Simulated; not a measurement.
# CHSi (quartet): inputs that go wrong at scale of all distances = 1.119

2 inputs are run for CHSi (quartet) as typed; the log has to tell whether the result can be used and what must change.

Program: an electronic-structure code, Gaussian basis. Level of theory: the settings change from run to run. These are calculated values, not measurements.

16 further runs of the same task are left out: 15 that didn't finish, 1 set aside as unsound or not needed.

### Step 1. What is computed

The geometry derives from a PBE0/def2-TZVP stationary point (not a proven minimum). All distances are scaled together.

3 atoms, charge 0, spin multiplicity 4.

Atoms are counted from 1 here; the program's logs count them from 0.

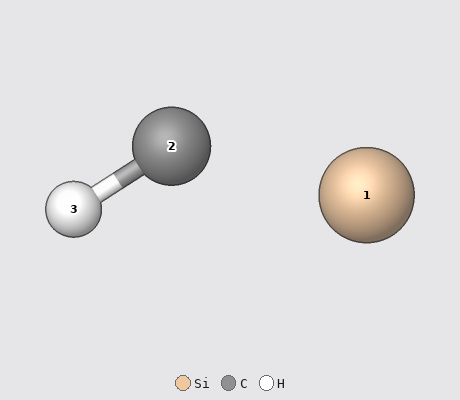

The geometry (silicon light orange, carbon grey, hydrogen white); atoms are numbered from 1 in the order of the file.

Geometry (Å):

```xyz
3
CHSi
Si    0.0000    0.0364    0.6907
C     0.0000   -0.1421   -1.4195
H     0.0000    0.6787   -2.3304
```

### Step 2. Attempt 1

Input file in.yaml:

```yaml
crystal:
  periodic: [false, false, false]
  atoms:
    - {symbol: Si, position_ang: [0.000000, 0.036427, 0.690683]}
    - {symbol: C, position_ang: [0.000000, -0.142139, -1.419512]}
    - {symbol: H, position_ang: [0.000000, 0.678728, -2.330352]}
basis:
  gaussian: {orbitals: 6-31G}
magnetization: {spin_polarized: false, initial_magnetization: 3}
correlation: {method: sc_nevpt2, electrons: outside_noble_gas, active_space: {window: {electrons: 5, orbitals: 5}, places: [1, 2]}}
accuracy: high
```

Command:

```bash
dft run in.yaml --threads 1 --pin off --events-out ev --progress --plain --max-ram 2393MiB
```

The log of the run:

```text
Error: invalid value for `correlation.active_space`: name one of window, places and ras
```

Wall time 0.03 s (1 thread of Arm Neoverse V1, shared host).

Diagnosis: The run was refused. The active space is defined twice. Cure: keep one definition.

### Step 3. Attempt 2

Input file in.yaml:

```yaml
crystal:
  periodic: [false, false, false]
  atoms:
    - {symbol: Si, position_ang: [0.000000, 0.036427, 0.690683]}
    - {symbol: C, position_ang: [0.000000, -0.142139, -1.419512]}
    - {symbol: H, position_ang: [0.000000, 0.678728, -2.330352]}
basis:
  gaussian: {orbitals: def2-mTZVP}
magnetization: {spin_polarized: false, initial_magnetization: 3}
correlation: {active_space: {window: {electrons: 5, orbitals: 5}, states: [{multiplicity: 4, weights: [1, 1]}], root: 2}}
```

The command is unchanged.

The log of the run:

```text
Error: the active space averages no state 2, counted from zero
```

It took 0.03 s on 1 thread of Arm Neoverse V1, shared host.

Diagnosis: The run was refused. The root asked for lies beyond the states averaged. To mend it, average more states or name a lower root.

### Step 4. Summary

```tsv
attempt	level	ended	cause	time
1	NEVPT2(5,5)/6-31G	refused	the active space is defined twice	0.03 s
2	CASSCF(5,5)/def2-mTZVP	refused	the root asked for lies beyond the states averaged	0.03 s
```

2 refused.
